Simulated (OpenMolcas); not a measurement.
# Single-point calculation of BH$_{4}$O (charge −1)

BH$_{4}$O, charge −1, computed with CASSCF/6-31G, PCM solvent water (OpenMolcas 26.06).

The geometry comes from this level: GFN2-xTB.

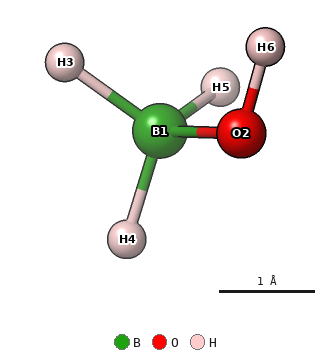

Figure 1. The structure (ball-and-stick view, seen at a tilt; atoms are numbered from 1 in the order of the input). Bond lengths as drawn: B–H 1.22 to 1.25 Å, B–O 1.51 Å and H–O 0.96 Å.

### Key numbers

- outcome: converged
- total energy: −101.991360 hartree
- CASSCF energy: −101.991360 hartree
- basis functions: 26
- hardware: 1 thread of Arm Neoverse V2, 24 GiB of memory available, shared host
- wall time: 2.6 s
- peak memory: 0.37 GiB

### The input
```
>>> EXPORT MOLCAS_PRINT=2
&GATEWAY
Coord
6
angstrom
B       -0.074670      -0.173680      -0.316420
O       -0.013550       1.016190       0.603980
H        1.062740      -0.650510      -0.499740
H       -0.542300       0.195170      -1.379270
H       -0.789000      -1.072510       0.169030
H        0.356770       0.685330       1.422430
Basis = 6-31G
Group = NoSym
RF-Input
PCM-Model
Solvent=water
End of RF-Input
&SEWARD
&RASSCF
FileOrb = $CurrDir/step2.RasOrb
Spin = 1
Nactel = 6 0 0
Inactive = 6
Ras2 = 5
OrbListing = Few
OrbAppear = Compact
```

Command:
```bash
export MOLCAS_MEM=1860
pymolcas step12.inp > step12.log
```

### What the program printed
```
--- Start Module: gateway ---

                                              &GATEWAY

                       available to each process: 1.9 GB of memory, 1 thread

++    Symmetry information:
      ---------------------

                    Character Table for C1

                             E
                    a        1  x, y, xy, Rz, z, xz, Ry, yz, Rx, I
--

++    Basis set information:
      ----------------------

      Basis set label: B.6-31G.........

      Electronic valence basis set:
      ------------------
      Associated Effective Charge   5.000000 au
      Associated Actual Charge      5.000000 au
      Nuclear Model: Point charge

      Shell  nPrim  nBasis  Cartesian Spherical Contaminant
         s      10       3        X
         p       4       2        X

      Basis set label: O.6-31G.........

      Electronic valence basis set:
      ------------------
      Associated Effective Charge   8.000000 au
      Associated Actual Charge      8.000000 au
      Nuclear Model: Point charge

      Shell  nPrim  nBasis  Cartesian Spherical Contaminant
         s      10       3        X
         p       4       2        X

      Basis set label: H.6-31G.........

      Electronic valence basis set:
      ------------------
      Associated Effective Charge   1.000000 au
      Associated Actual Charge      1.000000 au
      Nuclear Model: Point charge

      Shell  nPrim  nBasis  Cartesian Spherical Contaminant
         s       4       2        X
--

++    Molecular structure info:
      -------------------------

                    ************************************************
                    **** Cartesian Coordinates / bohr, angstrom ****
                    ************************************************

     Center  Label                x              y              z                     x              y              z
        1      B1              -0.141106      -0.328208      -0.597947             -0.074670      -0.173680      -0.316420
        2      O2              -0.025606       1.920321       1.141357             -0.013550       1.016190       0.603980
        3      H3               2.008288      -1.229286      -0.944372              1.062740      -0.650510      -0.499740
        4      H4              -1.024798       0.368818      -2.606443             -0.542300       0.195170      -1.379270
        5      H5              -1.490994      -2.026750       0.319420             -0.789000      -1.072510       0.169030
        6      H6               0.674198       1.295086       2.688003              0.356770       0.685330       1.422430

                    ***************************************
                    *    InterNuclear Distances / bohr    *
                    ***************************************

               1 B1            2 O2            3 H3            4 H4            5 H5            6 H6
    1 B1       0.000000
    2 O2       2.845066        0.000000
    3 H3       2.356235        4.290339        0.000000
    4 H4       2.302349        4.177505        3.809990        0.000000
    5 H5       2.355591        4.289791        3.805009        3.810086        0.000000
    6 H6       3.754633        1.809077        4.620216        5.636995        4.618748        0.000000

                    *******************************************
                    *    InterNuclear Distances / angstrom    *
                    *******************************************

               1 B1            2 O2            3 H3            4 H4            5 H5            6 H6
    1 B1       0.000000
    2 O2       1.505544        0.000000
    3 H3       1.246866        2.270350        0.000000
    4 H4       1.218351        2.210640        2.016160        0.000000
    5 H5       1.246525        2.270060        2.013524        2.016211        0.000000
    6 H6       1.986866        0.957322        2.444913        2.982969        2.444136        0.000000

                    **************************************
                    *    Valence Bond Angles / degree    *
                    **************************************
                          Atom centers                 Phi
                      2 O2       1 B1       3 H3       110.80
                      2 O2       1 B1       4 H4       108.04
                      2 O2       1 B1       5 H5       110.80
                      3 H3       1 B1       4 H4       109.73
                      3 H3       1 B1       5 H5       107.71
                      4 H4       1 B1       5 H5       109.76
                      1 B1       2 O2       6 H6       105.38

           ***************************************************************
           *              Valence Dihedral Angles / degree               *
           ***************************************************************
                    Atom centers                       Phi1     Phi2     Theta
           3 H3       1 B1       2 O2       6 H6        110.80   105.38   -59.79
           4 H4       1 B1       2 O2       6 H6        108.04   105.38   179.97
           5 H5       1 B1       2 O2       6 H6        110.80   105.38    59.71
--

            Nuclear Potential Energy             33.27225212 au

--- Stop Module: gateway /rc=_RC_ALL_IS_WELL_ ---

--- Start Module: seward ---

                                              &SEWARD

                       available to each process: 1.9 GB of memory, 1 thread

               SEWARD will generate:
                  Multipole Moment integrals up to order  2
                  Kinetic Energy integrals
                  Nuclear Attraction integrals (point charge)
                  One-Electron Hamiltonian integrals
                  Velocity integrals
                  Reaction Field integrals (PCM)
                  Orbital angular momentum around ( -0.0578   0.8216   0.3585 )
                  Velocity quadrupole around ( -0.0578   0.8216   0.3585 )
                  Two-Electron Repulsion integrals

                   Integrals are discarded if absolute value <: 1.00E-14
                   Integral cutoff threshold is set to       <: 1.00E-16

            Nuclear Potential Energy             33.27225212 au

      Basis set specifications :
      Symmetry species         a
      Basis functions           26

--- Stop Module: seward /rc=_RC_ALL_IS_WELL_ ---

--- Start Module: rasscf ---

                                              &RASSCF

                       available to each process: 1.9 GB of memory, 1 thread

      Header of the ONEINT file:
      --------------------------

      OrdInt status: non-squared

      Cartesian coordinates in angstrom:
      -----------------------------------------------------
      No.  Label        X            Y            Z
      -----------------------------------------------------
       1   B1        -0.07467000  -0.17368000  -0.31642000
       2   O2        -0.01355000   1.01619000   0.60398000
       3   H3         1.06274000  -0.65051000  -0.49974000
       4   H4        -0.54230000   0.19517000  -1.37927000
       5   H5        -0.78900000  -1.07251000   0.16903000
       6   H6         0.35677000   0.68533000   1.42243000
      -----------------------------------------------------
      Nuclear repulsion energy =   33.27225212

++    Wave function specifications:
      -----------------------------

      Number of closed shell electrons          12
      Number of electrons in active shells       6
      Max number of holes in RAS1 space          0
      Max nr of electrons in RAS3 space          0
      Number of inactive orbitals                6
      Number of active orbitals                  5
      Number of secondary orbitals              15
      Spin quantum number                      0.0
      State symmetry                             1
--

++    Orbital specifications:
      -----------------------

      Symmetry species                           1
                                                 a
      Frozen orbitals                            0
      Inactive orbitals                          6
      Active orbitals                            5
      RAS1 orbitals                              0
      RAS2 orbitals                              5
      RAS3 orbitals                              0
      Secondary orbitals                        15
      Deleted orbitals                           0
      Number of basis functions                 26
--

++    CI expansion specifications:
      ----------------------------

      Number of CSFs                            50
      Number of spin combinations               55
      Number of determinants                   100
      Number of root(s) required                 1
      Root chosen for geometry opt.              1
      CI root used                               1

      highest root included in the CI            1
      max. size of the explicit Hamiltonian     50
--

++    Optimization specifications:
      ----------------------------

      RASSCF algorithm: Conventional
      Maximum number of macro iterations       200
      Maximum number of SX iterations          100
      Threshold for RASSCF energy            1.000E-08
      Threshold for max MO rotation          1.000E-01
      Threshold for max BLB element          1.000E-04
      Level shift parameter                  5.000E-01
      Make Quasi-Newton update

      Polarizable Continuum Model (PCM) activated
      Solvent: water
      Version: Dielectric
      Average area for surface element on the cavity boundary: 0.4000 angstrom^2
      Minimum radius for added spheres: 0.2000 angstrom
      Calculation type: equilibrium

      Reaction field from state:            1
--

      The MO-coefficients are taken from the file:
      step2.RasOrb
      Title: RASSCF average (pseudo-natural) orbitals

      Total molecular charge   -1.00

      ************************************************************************************************************************
      *                                            Wave function control section                                             *
      ************************************************************************************************************************

                                         RASSCF iterations: Energy and convergence statistics
                                         ----------------------------------------------------

          iter iter root      energy       change     param      element    value   shift minimum  type update hh:mm:ss
 Nr of preliminary CI iterations:   1
        1   1   10    1  -101.98967946    0.00E+00  -9.69E-03    8  18 1  2.52E-02*  0.00   0.00    SX    NO    0:00:00
        2   1   10    1  -101.99098923   -1.31E-03* -9.09E-03    8  18 1  1.21E-02*  0.00   0.00    SX    NO    0:00:00
        3   1    9    1  -101.99125610   -2.67E-04* -6.25E-03    8  18 1  6.23E-03*  0.00   0.00    SX    NO    0:00:00
        4   1    9    1  -101.99132963   -7.35E-05* -3.74E-03    8  18 1  3.19E-03*  0.00   0.00    SX    NO    0:00:00
        5   1    9    1  -101.99135107   -2.14E-05* -4.61E-03    8  18 1  1.70E-03*  0.00   1.33    QN   YES    0:00:00
        6   1    7    1  -101.99136017   -9.10E-06* -3.13E-04    4  24 1  6.67E-04*  0.00   0.91    QN   YES    0:00:00
        7   1    7    1  -101.99136008    9.33E-08* -1.30E-04    4  24 1 -6.88E-04*  0.00   0.41    LS   YES    0:00:00
        8   1    7    1  -101.99136029   -2.15E-07* -1.95E-04    4  24 1 -3.05E-04*  0.00   2.50    LS   YES    0:00:00
        9   1    7    1  -101.99136039   -9.87E-08*  2.18E-04    8  25 1  7.30E-05   0.00   0.82    QN   YES    0:00:00
       10   1    6    1  -101.99136045   -5.44E-08* -2.52E-04    4  24 1 -1.21E-04*  0.00   1.37    QN   YES    0:00:00
       11   1    6    1  -101.99136048   -2.93E-08*  3.83E-05    4  24 1 -2.36E-05   0.00   0.97    QN   YES    0:00:00
       12   1    5    1  -101.99136048   -2.84E-09   3.71E-05    4  24 1 -2.16E-05   0.00   1.40    QN   YES    0:00:00
      Convergence after 12 iterations
       13   1    5    1  -101.99136048   -9.34E-10   3.71E-05    9  26 1 -3.55E-06   0.00   1.40    QN   YES    0:00:00

      ************************************************************************************************************************
                                                      Wave function printout:
                       occupation of active orbitals, and spin coupling of open shells (u,d: Spin up or down)
      ************************************************************************************************************************

      Note: transformation to natural orbitals
      has been made, which may change the order of the CSFs.

      printout of CI-coefficients larger than  0.05 for root  1
      energy=    -101.991360
      conf/sym  11111     Coeff  Weight
             1  22200  -0.98934 0.97879
            26  20202   0.09063 0.00821
            30  ud2ud   0.05550 0.00308
            35  02220   0.07821 0.00612
            41  uu2dd  -0.05030 0.00253

      Natural orbitals and occupation numbers for root  1
      sym 1:   1.981143   1.976936   1.999206   0.019248   0.023467

      ************************************************************************************************************************
      *                                                    Final results                                                     *
      ************************************************************************************************************************

++    Final optimization conditions:
      ------------------------------

      Average CI energy                            -101.99136048
      RASSCF energy for state  1                   -101.99136048
      Super-CI energy                                -0.00000000
      RASSCF energy change                           -0.00000000
      Max change in MO coefficients               8.272E-05
      Max non-diagonal density matrix element     3.709E-05
      Maximum BLB matrix element                 -3.553E-06
      (orbital pair   9,  26 in symmetry   1)
      Norm of electronic gradient            1.158E-05
--

      Final state energy(ies):
      ------------------------

::    RASSCF root number  1 Total energy:   -101.99136048

++    Molecular orbitals:
      -------------------

      Pseudonatural active orbitals and approximate occupation numbers

      MOLECULAR ORBITALS FOR SYMMETRY SPECIES 1: a

      INDEX  ENERGY  OCCUPATION COEFFICIENTS ...
          1  -20.3463    2.0000
                10 O2     1s     ( 1.0101)
          2   -7.5314    2.0000
                 1 B1     1s     ( 0.9963)
          3   -0.6405    2.0000
                 1 B1     1s     ( 0.1705)   2 B1     2s     (-0.2730)   3 B1     *s     (-0.1821)  19 H3     1s     (-0.1637)
                20 H3     *s     (-0.1728)  21 H4     1s     (-0.1709)  22 H4     *s     (-0.1784)  23 H5     1s     (-0.1640)
                24 H5     *s     (-0.1732)
          4   -0.4882    2.0000
                 4 B1     2px    ( 0.1972)  13 O2     2px    ( 0.4468)  14 O2     *px    ( 0.3518)  15 O2     2py    ( 0.1016)
                17 O2     2pz    (-0.1611)  18 O2     *pz    (-0.1268)  19 H3     1s     ( 0.1208)  20 H3     *s     ( 0.1446)
                23 H5     1s     (-0.1208)  24 H5     *s     (-0.1450)
          5   -0.4170    2.0000
                 4 B1     2px    ( 0.1333)   6 B1     2py    (-0.2051)   8 B1     2pz    ( 0.2409)  19 H3     1s     ( 0.1382)
                20 H3     *s     ( 0.2080)  21 H4     1s     (-0.2756)  22 H4     *s     (-0.4088)  23 H5     1s     ( 0.1390)
                24 H5     *s     ( 0.2099)
          6   -0.3562    2.0000
                 4 B1     2px    (-0.2335)  13 O2     2px    ( 0.3561)  14 O2     *px    ( 0.3261)  17 O2     2pz    (-0.1284)
                18 O2     *pz    (-0.1175)  19 H3     1s     (-0.2095)  20 H3     *s     (-0.3695)  23 H5     1s     ( 0.2089)
                24 H5     *s     ( 0.3692)
          7   -0.6440    1.9811
                 2 B1     2s     (-0.1059)   6 B1     2py    (-0.1822)   8 B1     2pz    (-0.1533)  11 O2     2s     (-0.1390)
                12 O2     *s     (-0.1308)  15 O2     2py    ( 0.5021)  16 O2     *py    ( 0.3904)  17 O2     2pz    ( 0.1467)
                18 O2     *pz    ( 0.1088)
          8   -0.6449    1.9769
                13 O2     2px    (-0.1893)  14 O2     *px    (-0.1148)  17 O2     2pz    (-0.4678)  18 O2     *pz    (-0.2724)
                25 H6     1s     (-0.3223)  26 H6     *s     (-0.1508)
          9   -1.1512    1.9992
                10 O2     1s     ( 0.1298)  11 O2     2s     (-0.4645)  12 O2     *s     (-0.5668)  15 O2     2py    (-0.2251)
                16 O2     *py    (-0.1915)
         10    0.8824    0.0192
                 1 B1     1s     (-0.1071)   2 B1     2s     ( 0.2506)   3 B1     *s     ( 0.1469)   6 B1     2py    ( 0.3441)
                 8 B1     2pz    ( 0.3015)   9 B1     *pz    ( 0.1488)  11 O2     2s     (-0.4634)  12 O2     *s     ( 0.1204)
                15 O2     2py    ( 0.7756)  16 O2     *py    (-0.3940)  17 O2     2pz    ( 0.3218)  18 O2     *pz    (-0.1167)
                20 H3     *s     (-0.1456)  24 H5     *s     (-0.1459)
         11    0.8322    0.0235
                11 O2     2s     ( 0.2577)  12 O2     *s     ( 0.1305)  13 O2     2px    ( 0.3236)  15 O2     2py    (-0.2012)
                17 O2     2pz    ( 0.7708)  25 H6     1s     (-0.5990)  26 H6     *s     (-0.3711)
--

      Von Neumann Entropy (Root   1) =  0.17037

      Mulliken population analysis for root number:  1
      -----------------------------------------------

++    Molecular charges:
      ------------------

      Mulliken charges per centre and basis function type
      ---------------------------------------------------

                B1      O2      H3      H4      H5      H6
      1s       1.9971  1.9978  0.5311  0.5382  0.5313  0.5047
      2s       0.4985  0.8761  0.0000  0.0000  0.0000  0.0000
      2px      0.4998  1.0635  0.0000  0.0000  0.0000  0.0000
      2pz      0.4762  0.8661  0.0000  0.0000  0.0000  0.0000
      2py      0.4423  0.9724  0.0000  0.0000  0.0000  0.0000
      *s       0.2972  1.0246  0.7673  0.7351  0.7685  0.1103
      *px      0.1844  0.8079  0.0000  0.0000  0.0000  0.0000
      *pz      0.1397  0.5453  0.0000  0.0000  0.0000  0.0000
      *py      0.0827  0.7419  0.0000  0.0000  0.0000  0.0000
      Total    4.6178  8.8957  1.2984  1.2733  1.2998  0.6150

      N-E      0.3822 -0.8957 -0.2984 -0.2733 -0.2998  0.3850

      Total electronic charge=   18.000000

      Total            charge=   -1.000000
--

      Expectation values of various properties for root number:  1
      -----------------------------------------------------------

++    Molecular properties:
      ---------------------

      Charge (e):
                      =   -1.0000
      Dipole Moment (debye):
      Origin of the operator (angstrom)=   -0.0306    0.4347    0.1897
                   X=  9.1880E-01               Y=  1.1257E+00               Z=  3.2475E+00           Total=  3.5577E+00
      Center of Charge (angstrom)
                     X=   -0.22189549               Y=    0.20039420               Z=   -0.48641773
      Quadrupole Moment (debye*angstrom):
      Origin of the operator (angstrom)=   -0.0306    0.4347    0.1897
                  XX= -1.9283E+01              XY=  6.6943E-02              XZ=  1.1855E+00              YY= -2.3060E+01
                  YZ= -1.9236E+00              ZZ= -1.7617E+01
      In traceless form (debye*angstrom)
                  XX=  1.0554E+00              XY=  1.0041E-01              XZ=  1.7783E+00              YY= -4.6099E+00
                  YZ= -2.8854E+00              ZZ=  3.5545E+00
--

      Average orbitals are written to the RASORB file
      Natural orbitals for root   1 are written to the RASORB.1 file
      Spin density orbitals for root   1 are written to the SPDORB.1 file

--- Stop Module: rasscf /rc=_RC_ALL_IS_WELL_ ---
--- Module rasscf spent 1 second ---

.##################.
.# Happy landing! #.
.##################.

    Timing: Wall=2.46 User=1.97 System=0.40
```
